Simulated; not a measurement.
## Single-point calculation of Ga2SbAs

System: Ga2SbAs (P3m1, 4 atoms in the cell).
Method: DFT, SCAN, plane waves, PAW.

The structure was built on a prototype by a generator; it need not be a known phase. The geometry comes from this level: r2SCAN.

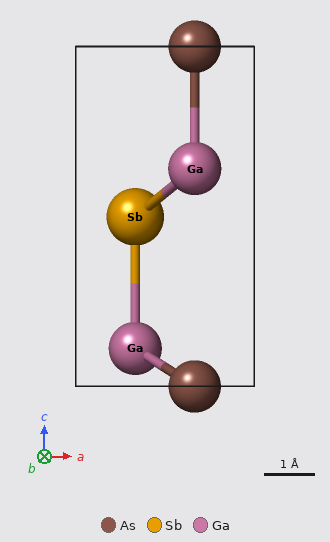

Fig. 1: The input geometry (ball-and-stick view of the cell of the calculation, along the b axis). Near neighbours in the crystal (not all of them lie inside the picture): As has 4 Ga at 2.46 to 2.52 Å; Sb has 4 Ga at 2.60 to 2.66 Å; Ga has 1 As at 2.46 Å and 3 Sb at 2.60 Å; Ga has 3 As at 2.52 Å and 1 Sb at 2.66 Å.

### Input file
```yaml
crystal:
  lattice:
    - [4.1654452396, 0.0, 0.0]
    - [-2.0827226198, 3.6073813955, 0.0]
    - [0.0, 0.0, 6.8697822338]
  atoms:
    - { symbol: As, position: [0.6666666667, 0.3333333333, -0.0006127987] }
    - { symbol: Sb, position: [0.3333333333, 0.6666666667, 0.4985818675] }
    - { symbol: Ga, position: [0.6666666667, 0.3333333333, 0.6406815921] }
    - { symbol: Ga, position: [0.3333333333, 0.6666666667, 0.1113493391] }
kpoints:
  mp_grid: { grid: [6, 6, 4] }
hamiltonian:
  xc: scan
scf:
  occupations: { method: fermi_dirac, width: 0.02 }
  n_extra_bands: 5
output:
  forces: true
  stress: true
  eigenvalues: true
```

Hardware: 4 threads of Intel Xeon (Granite Rapids), 64 GiB of memory available, shared host.

Launched with:
```bash
dft run input.yaml --threads 4 --pin off --max-ram 3686MiB --backend cpu --events-out ev --progress --plain --runs-dir out
```

### Log
```
Error: YAML parse error: error: line 14 column 7: hamiltonian.xc: unknown variant `scan`, expected one of `lda`, `lda-pw`, `pw92`, `pbe`, `pbesol`, `rpbe`, `revpbe`, `blyp`, `pbe0`, `revpbe0`, `b3lyp`, `b3lyp5`, `hse06`, `wpbeh`, `hiss`, `lc_wpbe`, `cam_b3lyp`, `hf`, `r2scan`, `r2scanh`, `r2scan0`, `r2scan50`
  --> <input>:14:7
   |
12 |   mp_grid: { grid: [6, 6, 4] }
13 | hamiltonian:
14 |   xc: scan
   |       ^ hamiltonian.xc: unknown variant `scan`, expected one of `lda`, `lda-pw`, `pw92`, `pbe`, `pbesol`, `rpbe`, `revpbe`, `blyp`, `pbe0`, `revpbe0`, `b3lyp`, `b3lyp5`, `hse06`, `wpbeh`, `hiss`, `lc_wpbe`, `cam_b3lyp`, `hf`, `r2scan`, `r2scanh`, `r2scan0`, `r2scan50`
15 | scf:
16 |   occupations: { method: fermi_dirac, width: 0.02 }
   |
```

### Outcome

```tsv
quantity	value
outcome	refused by the program
space group (tolerance 0.01 Å)	P3m1 (156)
```

Some settings of this run were drawn to be unusual or wrong. The program refused the input: “YAML parse error: error: line 14 column 7: hamiltonian.xc: unknown variant `scan`, expected one of `lda`, `lda-pw`, `pw92`, `pbe`, `pbesol`, `rpbe`, `revpbe`, `blyp`, `pbe0`, `revpbe0`, `b3lyp`, `b3lyp5`, `hse06`, `wpbeh`, `hiss`, `lc_wpbe`, `cam_b3lyp`, `hf`, `r2scan`, `r2scanh`, `r2scan0`, `r2scan50` --> …”

The run behind this (4 atoms in its input) lasted 0.01 s of wall time on 4 threads of Intel Xeon 6975P-C (Granite Rapids). The machine was shared, so the time is rough. The program was a development build.
